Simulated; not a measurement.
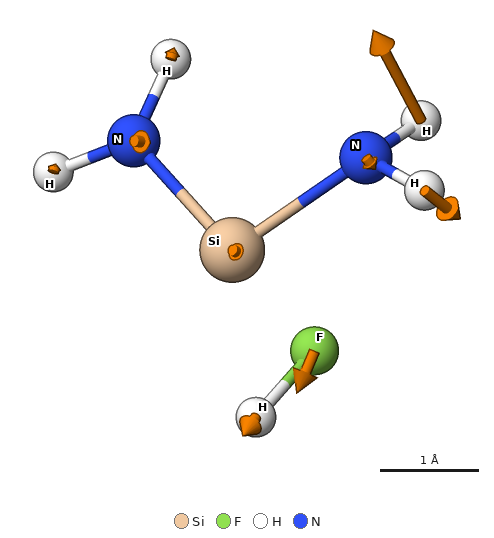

This is a constrained relaxation of SiN₂H₅F. The starting structure is drawn; orange arrows show the displacements, magnified 2 times. The two geometries are superimposed by the best rigid fit.

Style: ball-and-stick. Shown at a tilt.

The reaction that was planned forms F2–H3 and breaks Si1–F2, Si1–H3 (atoms numbered from 1 in input order).

Level of theory: RKS PBE0-D4/def2-SVP.

Input
```yaml
crystal:
  periodic: [false, false, false]
  atoms:
    - {symbol: Si, position_ang: [0.639800, 0.119000, -0.308900]}
    - {symbol: F, position_ang: [-0.371100, -1.316000, -1.286600]}
    - {symbol: H, position_ang: [0.737900, -1.092400, -1.722500]}
    - {symbol: N, position_ang: [-0.589300, 1.324400, -0.297000]}
    - {symbol: N, position_ang: [0.658400, -0.451000, 1.302700]}
    - {symbol: H, position_ang: [-0.599600, 2.014400, -1.030000]}
    - {symbol: H, position_ang: [-1.533700, 1.015100, -0.106200]}
    - {symbol: H, position_ang: [1.208700, -1.255400, 1.547300]}
    - {symbol: H, position_ang: [-0.151100, -0.358100, 1.901200]}
basis:
  gaussian: {orbitals: def2-SVP}
hamiltonian: {xc: pbe0, dispersion: d4}
relax: {f_tol: 0.04, max_steps: 150, escape_saddle: false, constraints: [{distance: [1, 2]}, {distance: [0, 1]}, {distance: [0, 2]}]}
```

Run as
```bash
dft run in.yaml --threads 4 --pin off --events-out ev --progress --plain --max-ram 9574MiB
```

Q: Which element moves most?

A: Hydrogen: up to 0.63 Å, against 0.24 Å for fluorine.

Q: Describe the change and its energy.

A: H7 moves most after the best rigid fit: 0.63 Å. By element the largest moves are H 0.63 Å, F 0.24 Å, N 0.14 Å, Si 0.09 Å. Among the contacts that change: Si1–N4 1.722 → 1.714 Å, N5–H8 1.005 → 1.012 Å, N4–H6 1.007 → 1.012 Å, Si1–N5 1.710 → 1.714 Å. Among the angles between lasting bonds that change: Si1–N4–H7 117.0° → 125.4°, Si1–N5–H9 121.2° → 125.4°, H6–N4–H7 109.7° → 112.3°. The energy falls by 12.8 kJ/mol in 7 geometry steps. The largest force component left free by the constraints goes from 0.32 to 0.011 eV/Å.

The PBE0-D4/def2-SVP run behind this (9 atoms in its input) took 7.5 s of wall time on 4 threads of Arm Neoverse V2. The host was shared with other jobs. The program was a development build.
